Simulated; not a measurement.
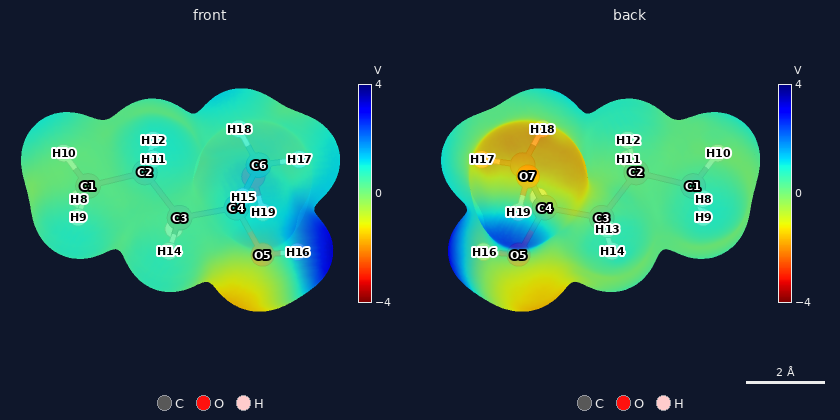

The picture shows: C5H12O2 (SMILES CCCC(O)CO). The electrostatic potential painted on the density surface at 0.004 e/bohr³, seen from the front and from behind; the colour scale runs from red (negative) to blue (positive).

Geometry: PBE0-D4/def2-TZVP.

Computed with an electronic-structure code, RKS PBE0-D4/def2-TZVPP.

| atom | x (Å) | y (Å) | z (Å) |
| --- | --- | --- | --- |
| C | 2.3772 | -1.0529 | -0.7498 |
| C | 1.2217 | -0.6635 | 0.1561 |
| C | 0.3429 | 0.4104 | -0.4627 |
| C | -0.7458 | 0.9266 | 0.4562 |
| O | -1.4151 | 1.9668 | -0.2538 |
| C | -1.7665 | -0.1249 | 0.8598 |
| O | -2.4294 | -0.6662 | -0.2544 |
| H | 2.0121 | -1.4322 | -1.7081 |
| H | 3.0208 | -0.1941 | -0.9593 |
| H | 2.9960 | -1.8313 | -0.2980 |
| H | 1.6129 | -0.3104 | 1.1180 |
| H | 0.6215 | -1.5520 | 0.3753 |
| H | -0.1231 | 0.0270 | -1.3757 |
| H | 0.9563 | 1.2672 | -0.7592 |
| H | -0.2837 | 1.3287 | 1.3705 |
| H | -1.9806 | 2.4406 | 0.3625 |
| H | -2.4840 | 0.3324 | 1.5610 |
| H | -1.2835 | -0.9507 | 1.3874 |
| H | -2.6496 | 0.0787 | -0.8257 |

Describe the electrostatic potential map.

Answer. The most negative region (about −1.9 V, or −44 kcal/mol for a unit charge) lies over O7, the most positive (about +3.2 V, or +74 kcal/mol for a unit charge) over H16. O7 is a likely acceptor of a hydrogen bond.

Timing: the PBE0-D4/def2-TZVPP single point behind this (19 atoms in its input) needed 5.5 s on one NVIDIA H100 GPU, with 2 threads of AMD EPYC 7R13. Command: `dft run in.yaml --threads 2 --pin off --events-out ev --progress --plain --max-ram 32768MiB --backend cuda --devices 0, --max-vram 18GiB`. The host and GPU were shared with other jobs. The program was a development build.
